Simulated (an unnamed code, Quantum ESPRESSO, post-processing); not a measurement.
# honeycomb InP, 3 layers, AB stacking in an electric field, part 6 of 6

How does honeycomb InP, 3 layers, AB stacking respond to a gate-like field without added charge?

Quantum ESPRESSO 7.5; plane-wave DFT, vdW-DF-cx, GBRV ultrasoft pseudopotentials made under PBE; geometry and cross-check by the unnamed code with PAW datasets.

So far. Step 13 (Bands along a path: field -0.2 V/Å): Along this path the valence top lies at K and the conduction bottom at Γ. The valence levels at K and Γ lie only 0.03 eV apart, so strain, functional or spin-orbit coupling can change their order. Step 14 (Density by pp.x): The density integrates to 54.000 electrons, as the 54 of the input ask.

## (17) Polarisability from the dipole between 0 and 0.1 V/A

This step gave:

| Quantity | Value |
| --- | --- |
| change of slope in the vacuum | 0.09989 eV/Å |
| polarisability a cell | 12.61 Å³ |
| sheet polarisability 4πα/A | 10.37 Å |

Change of the potential energy, second field less first against z:

```csv
z (Å),"change of the potential energy, second field less first (eV)"
0,-0.396
2,-0.565
4,-0.365
6,-0.166
8,-0.0182
10,-0.00591
12,-1.4e-4
14,-0.00272
16,-0.00553
18,0.0269
20,0.201
22,0.400
24,0.600
```

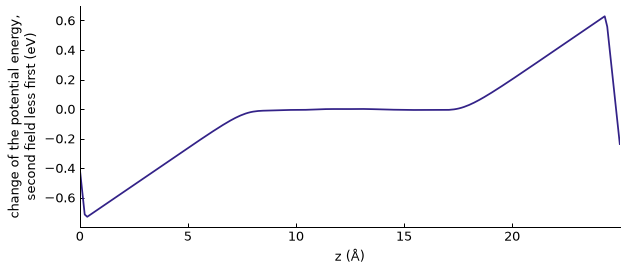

Change of the potential energy, second field less first against z.

## (18) Dipole against field

Dipole along the normal, dipole moment against applied field:

```csv
applied field (V/Å),"dipole along the normal, dipole moment (e·Å)"
-0.200,0.0356
0.000,0.212
0.100,0.299
0.200,0.386
```

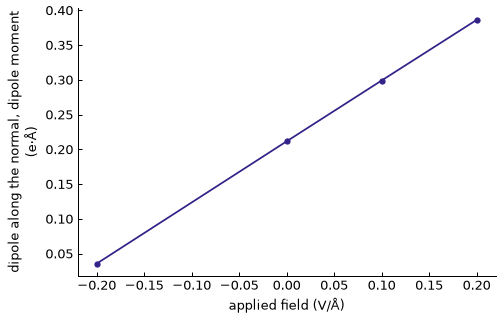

Dipole along the normal, dipole moment, plotted against applied field.

## (19) The same in the unnamed code: field 0.1 V/Å

As a check, the same structure is run in the unnamed code.

Level of this step: plane-wave DFT, PBE, unnamed-code PAW (unnamed code).

Input file input.yaml:

```yaml
crystal:
  lattice:
    - [4.2007449235, 0.0, 0.0]
    - [-2.1003724618, 3.6379518186, 0.0]
    - [0.0, 0.0, 25.1]
  atoms:
    - { symbol: P, position: [0.6666666667, 0.3333333333, 0.3529326312] }
    - { symbol: In, position: [0.3333333333, 0.6666666667, 0.3761964069] }
    - { symbol: P, position: [0.0, 0.0, 0.485324009] }
    - { symbol: In, position: [0.6666666667, 0.3333333333, 0.5134862952] }
    - { symbol: P, position: [0.6666666667, 0.3333333333, 0.6235123684] }
    - { symbol: In, position: [0.3333333333, 0.6666666667, 0.6485482893] }
kpoints:
  mp_grid: { grid: [6, 6, 1] }
hamiltonian:
  xc: pbe
scf:
  occupations: { method: fermi_dirac, width: 0.054 }
  convergence: { dr2_threshold: 1.0e-09 }
efield:
  axis: 3
  dipole_correction: true
  ramp_position: 0.97
  ramp_width: 0.04
  amplitude: 0.1
output:
  write_potential: true
  write_density: true
  volumetric_format: npy
```

Launch:

```sh
dft run input.yaml --threads 4 --pin off --max-ram 8192MiB --backend cpu --events-out ev --progress --plain --runs-dir out
```

Numbers of over 12 decimals in the logs are rounded to 6 here.

What it wrote:

```text
[...]
Crystal: 6 atoms, lattice volume = 383.581 Å³
Basis set: ecut = 420 eV, 7349 PW (Γ)
Bands: 33, of which v1, the nominal top of the filled ones, is band 27 counted from 1 (26 counted from 0)
Symmetry: 6 space group operations
[...]
k-points: 7 of 36 (time reversal used)
[...]
SCF iter   1: F=—  HF=-19061.743766 eV  |F-HF|=—  |Δ(HF+E_count)|=         —  Δρ=2.67e-2  dr2=9.84e0  ethr=3.10e-3  p=0.085 e·Å  D=4.00e-2 V/Å  ΔV_dip=-1.00 eV  dr2_dipole=2.54e0  V_vac-E_F(+/−)=6.67/5.39 eV  ⟨swp⟩=10.1  Hψ=1272  notcnv=0
[...]
SCF iter  15: F=-19059.698425 eV  HF=-19059.698425 eV  |F-HF|=2.58e-10  |Δ(HF+E_count)|=   2.36e-9  Δρ=1.65e-7  dr2=1.32e-10  ethr=1.85e-12  p=0.308 e·Å  D=1.45e-1 V/Å  ΔV_dip=-3.65 eV  dr2_dipole=1.27e-11  V_vac-E_F(+/−)=3.62/4.98 eV  ⟨swp⟩=12.3  Hψ=957  notcnv=0
SCF 1 converged in 15 iterations: F = -19059.698425 eV  dr2 = 1.32e-10
[...]
SCF converged after 15 iterations
Free energy (F): -19059.698425 eV
[...]
Internal energy: -19059.689421 eV  (E = F + TS)
E sigma→0 (E₀):  -19059.693923 eV
Entropy (-TS):   -0.009004 eV (-1.501 meV/atom)
Fermi energy:    0.244323 eV
Dipole field:    D = 0.145225 V/Å  (p = 0.307849 e·Å, saw-weighted, corrected)
Work function:   not extracted (applied field tilts the vacuum); planar V_es + V_field profile in the machine report
[...]
--- Band table (eV; the first three rows and the last of 7) ---
  k-point 0: bands = [... 23 lower, -0.3627, -0.3627, 0.0627, 0.0627, 0.3079, 1.1816, 1.5505, 1.9519, ... 2 higher]
  k-point 1: bands = [... 23 lower, -1.4347, -0.7993, -0.2688, -0.2253, 0.8742, 1.7675, 2.4717, 2.7257, ... 2 higher]
  k-point 2: bands = [... 23 lower, -1.4438, -1.3020, -0.8353, -0.1667, 0.6354, 1.4970, 2.0098, 2.8738, ... 2 higher]
  k-point 6: bands = [... 23 lower, -2.7155, -2.2958, -0.4711, 0.0925, 0.4282, 2.1293, 3.0715, 3.6576, ... 2 higher]
```

Wall time 3.9 s (4 threads of Arm Neoverse V2, shared host); peak memory 0.62 GiB.

Read from the output:

| Property | Result |
| --- | --- |
| free energy | -19059.6984 eV |
| energy at zero smearing | -19059.6939 eV |
| smearing term TS | 0.009004 eV |
| Fermi energy | 0.2443 eV |
| gap by band count | 0.2154 eV |
| dipole along the normal | 0.3078 e·Å |

At 0.1 V/Å the unnamed code's dipole is 0.3078 e Å against 0.2990 from pw.x, under another functional.

## (20) The same in the unnamed code: field -0.1 V/Å

input.yaml is the input of step 19 with these lines changed:

```diff
@@ -24,3 +24,3 @@
   ramp_width: 0.04
-  amplitude: 0.1
+  amplitude: -0.1
 output:
```

What it wrote:

```text
[...]
Crystal: 6 atoms, lattice volume = 383.581 Å³
Basis set: ecut = 420 eV, 7349 PW (Γ)
Bands: 33, of which v1, the nominal top of the filled ones, is band 27 counted from 1 (26 counted from 0)
Symmetry: 6 space group operations
[...]
k-points: 7 of 36 (time reversal used)
[...]
k-point 0: bands = [... 23 lower, -0.4314, -0.4314, 0.0118, 0.0118, 0.2498, 1.1034, 1.5017, 1.7849, ... 2 higher]
  k-point 1: bands = [... 23 lower, -1.4884, -0.8657, -0.3214, -0.2808, 0.7919, 1.6692, 2.3923, 2.6535, ... 2 higher]
  k-point 2: bands = [... 23 lower, -1.5086, -1.3630, -0.8888, -0.2198, 0.5548, 1.4296, 1.9442, 2.8111, ... 2 higher]
  k-point 6: bands = [... 23 lower, -2.7660, -2.3608, -0.5380, 0.0506, 0.3448, 2.0813, 2.9957, 3.5543, ... 2 higher]
[key lines of the parts left out:]
SCF converged after 16 iterations
Free energy (F): -19059.654323 eV
Fermi energy:    0.186338 eV
Dipole field:    D = 0.062716 V/Å  (p = 0.132946 e·Å, saw-weighted, corrected)
```

It took 4.1 s on 4 threads; peak memory 0.62 GiB; 15 s of CPU time.

Numbers from this step:

- free energy: -19059.6543 eV
- energy at zero smearing: -19059.6490 eV
- smearing term TS: 0.01058 eV
- Fermi energy: 0.1863 eV
- gap by band count: 0.1992 eV
- dipole along the normal: 0.1329 e·Å

## (21) Dipole against field, the unnamed code

Table of dipole along the normal, dipole moment by applied field:

```csv
applied field (V/Å),"dipole along the normal, dipole moment (e·Å)"
-0.1000,0.133
0.0000,0.221
0.1000,0.308
```

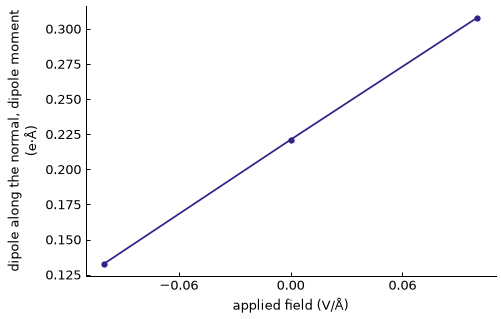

Dipole along the normal, dipole moment against applied field.

## (22) Self-consistent run, with ecutwfc = 26, ecutrho = 208 and diagonalization = rmm-davidson

How much does a setting matter? One run is repeated with a change.

Level of this step: plane-wave DFT, vdW-DF-cx, GBRV ultrasoft pseudopotentials made under PBE (Quantum ESPRESSO 7.5). input_dft overrides the functional of the files.

Input file f1.w0.in:

```
&control
  prefix = 'f1.w0'
  outdir = './out'
  pseudo_dir = './pseudo'
  calculation = 'scf'
  tprnfor = .true.
  tefield = .true.
  dipfield = .true.
/
&system
  ibrav = 0
  nat = 6
  ntyp = 2
  ecutwfc = 26
  ecutrho = 208
  input_dft = 'vdw-df-cx'
  occupations = 'smearing'
  smearing = 'fd'
  degauss = 0.004
  edir = 3
  emaxpos = 0.97
  eopreg = 0.04
  eamp = 0.00194469
/
&electrons
  conv_thr = 1e-09
  mixing_beta = 0.4
  electron_maxstep = 120
  mixing_mode = 'plain'
  diagonalization = 'rmm-davidson'
/
ATOMIC_SPECIES
  P   30.9738  p_pbe_v1.5.uspp.F.UPF
  In  114.8180  in_pbe_v1.4.uspp.F.UPF
CELL_PARAMETERS angstrom
  4.20074492351059 0.00000000000000 -0.00000000000000
  -2.10037246175530 3.63795181857869 -0.00000000000000
  -0.00000000000000 -0.00000000000000 25.10000000000000
ATOMIC_POSITIONS crystal
  P   0.666666666667 0.333333333333 0.352932631172
  In  0.333333333333 0.666666666667 0.376196406879
  P   -0.000000000000 -0.000000000000 0.485324009027
  In  0.666666666667 0.333333333333 0.513486295188
  P   0.666666666667 0.333333333333 0.623512368402
  In  0.333333333333 0.666666666667 0.648548289332
K_POINTS automatic
  6 6 1 0 0 0
```

Launch:

```sh
OMP_NUM_THREADS=1 mpirun -n 4 pw.x -nk 2 -in f1.w0.in > f1.w0.out
```

What it wrote:

```text
[banner, memory and clock lines left out]
Program PWSCF v.7.5 starts

          URL

     Presently no symmetry can be used with electric field

     IMPORTANT: XC functional enforced from input :
     Exchange-correlation= VDW-DF-CX
                           (   1   4  27   0   1   0   0)
     Any further DFT definition will be discarded
     Please, verify this is what you really want

     bravais-lattice index     =            0
     lattice parameter (alat)  =       7.9383  a.u.
     unit-cell volume          =    2588.5322 (a.u.)^3
     number of atoms/cell      =            6
     number of atomic types    =            2
     number of electrons       =        54.00
     number of Kohn-Sham states=           32
     kinetic-energy cutoff     =      26.0000  Ry
     charge density cutoff     =     208.0000  Ry
     scf convergence threshold =      1.0E-09
     mixing beta               =       0.4000
     number of iterations used =            8  plain     mixing
     Exchange-correlation= VDW-DF-CX
                           (   1   4  27   0   1   0   0)

     celldm(1)=   7.938257  celldm(2)=   0.000000  celldm(3)=   0.000000
     celldm(4)=   0.000000  celldm(5)=   0.000000  celldm(6)=   0.000000

     crystal axes: (cart. coord. in units of alat)
               a(1) = (   1.000000   0.000000  -0.000000 )
               a(2) = (  -0.500000   0.866025  -0.000000 )
               a(3) = (  -0.000000  -0.000000   5.975131 )

     reciprocal axes: (cart. coord. in units 2 pi/alat)
               b(1) = (  1.000000  0.577350  0.000000 )
               b(2) = (  0.000000  1.154701  0.000000 )
               b(3) = (  0.000000  0.000000  0.167360 )

     PseudoPot. # 1 for P  read from file:
     ./pseudo/p_pbe_v1.5.uspp.F.UPF
     Pseudo is Ultrasoft + core correction, Zval =  5.0
     Generated by new atomic code, or converted to UPF format
     Using radial grid of  903 points,  6 beta functions with:
                l(1) =   0
                l(2) =   0
                l(3) =   1
                l(4) =   1
                l(5) =   2
                l(6) =   2
     Q(r) pseudized with  8 coefficients,  rinner =    1.300   1.300   1.300
                                                       1.300   1.300

     PseudoPot. # 2 for In read from file:
     ./pseudo/in_pbe_v1.4.uspp.F.UPF
     Pseudo is Ultrasoft + core correction, Zval = 13.0
     Generated by new atomic code, or converted to UPF format
     Using radial grid of  889 points,  6 beta functions with:
                l(1) =   0
                l(2) =   0
                l(3) =   1
                l(4) =   1
                l(5) =   2
                l(6) =   2
     Q(r) pseudized with  6 coefficients,  rinner =    1.400   1.400   1.400
                                                       1.400   1.400

[...]
Dipole field          0.0994 Ry au,

        E field amplitude [Ha a.u.]:  1.9447E-03
        Potential amp.       -8.8764 Ry
        Total length         45.5348 bohr

     total energy              =    -869.26529108 Ry
     estimated scf accuracy    <     894.59366999 Ry

     iteration #117     ecut=    26.00 Ry     beta= 0.40
     RMM-DIIS diagonalization
     ethr =  1.00E-02,  avg # of iterations =  4.8

     negative rho (up, down):  1.764E+00 0.000E+00

     Adding external electric field

     Computed dipole along edir(3) :
        Dipole               38.3513 Ry au,         97.4794 Debye
        Dipole field          0.1862 Ry au,

        E field amplitude [Ha a.u.]:  1.9447E-03
        Potential amp.      -16.7784 Ry
        Total length         45.5348 bohr

     total energy              =    -849.87647259 Ry
     estimated scf accuracy    <    1181.27807468 Ry

     iteration #118     ecut=    26.00 Ry     beta= 0.40
     RMM-DIIS diagonalization
     ethr =  1.00E-02,  avg # of iterations =  5.0

     negative rho (up, down):  1.132E+01 0.000E+00

     Adding external electric field

     Computed dipole along edir(3) :
        Dipole              -82.2356 Ry au,       -209.0220 Debye
        Dipole field         -0.3992 Ry au,

        E field amplitude [Ha a.u.]:  1.9447E-03
        Potential amp.       36.5343 Ry
        Total length         45.5348 bohr

     total energy              =      55.80058539 Ry
     estimated scf accuracy    <    1558.00975953 Ry

     iteration #119     ecut=    26.00 Ry     beta= 0.40
     RMM-DIIS diagonalization
     ethr =  1.00E-02,  avg # of iterations =  5.3

     negative rho (up, down):  6.270E+00 0.000E+00

     Adding external electric field

     Computed dipole along edir(3) :
        Dipole              -64.2395 Ry au,       -163.2806 Debye
        Dipole field         -0.3119 Ry au,

        E field amplitude [Ha a.u.]:  1.9447E-03
        Potential amp.       28.5780 Ry
        Total length         45.5348 bohr

     total energy              =    -116.20115501 Ry
     estimated scf accuracy    <     237.94600673 Ry

     iteration #120     ecut=    26.00 Ry     beta= 0.40
     Davidson diagonalization with overlap
     c_bands:  2 eigenvalues not converged
     c_bands:  1 eigenvalues not converged
     c_bands:  2 eigenvalues not converged
     c_bands:  1 eigenvalues not converged
     ethr =  1.00E-02,  avg # of iterations = 40.2

     negative rho (up, down):  2.096E+00 0.000E+00

     Adding external electric field

     Computed dipole along edir(3) :
        Dipole              -25.9201 Ry au,        -65.8824 Debye
        Dipole field         -0.1258 Ry au,

        E field amplitude [Ha a.u.]:  1.9447E-03
        Potential amp.       11.6366 Ry
        Total length         45.5348 bohr

     total energy              =   -1304.37019912 Ry
     estimated scf accuracy    <    4491.31438193 Ry

     End of self-consistent calculation

     convergence NOT achieved after 120 iterations: stopping

     XML data file, charge density

Note: The following floating-point exceptions are signalling: IEEE_UNDERFLOW_FLAG
Note: The following floating-point exceptions are signalling: IEEE_UNDERFLOW_FLAG
Note: The following floating-point exceptions are signalling: IEEE_UNDERFLOW_FLAG
Note: The following floating-point exceptions are signalling: IEEE_UNDERFLOW_FLAG
```

Hardware: 4 MPI ranks.

The run ended without convergence. The estimated SCF accuracy went from 72.6 Ry in the first cycle kept to 72.6 Ry at best and 4.49e+03 Ry in the last.

More iterations help only where the error still falls; otherwise the mixing, the start or the set-up has to change.

## (23) A check by hand

α = Δp/E = (0.29901 − (0.21155)) e Å / 0.1 V/Å = 0.8746 e Å²/V; times e/(4πε₀) = 14.40 V Å this is 12.594 Å³. With A = 15.282 Å², 4πα/A = 10.356 Å.

## (24) Results

| Property | Result |
| --- | --- |
| polarisability along the normal, a cell | 12.6 Å³ |
| sheet polarisability 4πα/A | 10.4 Å |
| dipole without a field | 0.211 e·Å |
| Kohn-Sham ionisation potential, upper face | 3.39 eV |
| gap along the path at 0 V/Å | 0.20 eV |
| gap along the path at 0.2 V/Å | 0.22 eV |
| gap along the path at -0.2 V/Å | 0.18 eV |

What this shows: The sheet answers a field with a polarisability of 12.6 Å³ a cell, or 4πα/A = 10.4 Å (vdW-DF-cx, GBRV ultrasoft (made under PBE)). In pw.x the dipole follows the field linearly over the range tried. A perfect conductor 10.4 Å thick would screen alike; the outer atoms lie 7.42 Å apart. At 0.1 V/Å the sheet takes 1.037 eV off the potential drop. At 0.2 V/Å the gap along the path goes from 0.20 to 0.22 eV. Quantum ESPRESSO and the unnamed code give 12.61 and 12.59 Å³ for the polarisability (pw.x from 0 and 0.1 V/Å, the unnamed code from ±0.1 V/Å, under PBE), which agree. The ions stay at their zero-field places, so this is the electrons' response alone. Semilocal gaps are too small, and in strong fields empty levels can belong to the vacuum. Spin-orbit coupling is left out; depending on the atoms that carry the levels of interest, it can split and shift them by tens to hundreds of meV.

[Logs are printed without paths, hosts, clocks, repeated set-up lines and the standing remarks that a program may print on its own settings, such as how far it seeks lower states.]

[Hosts, paths, dates, database ids (printed as entryN), source tags and the programs' standing remarks are cut or masked in the printed files.]

[Maps of the electrostatic potential energy from the unnamed code leave out the sawtooth potential of an applied field or a dipole correction, so their vacuum need not be flat; planar profiles and work functions include it.]
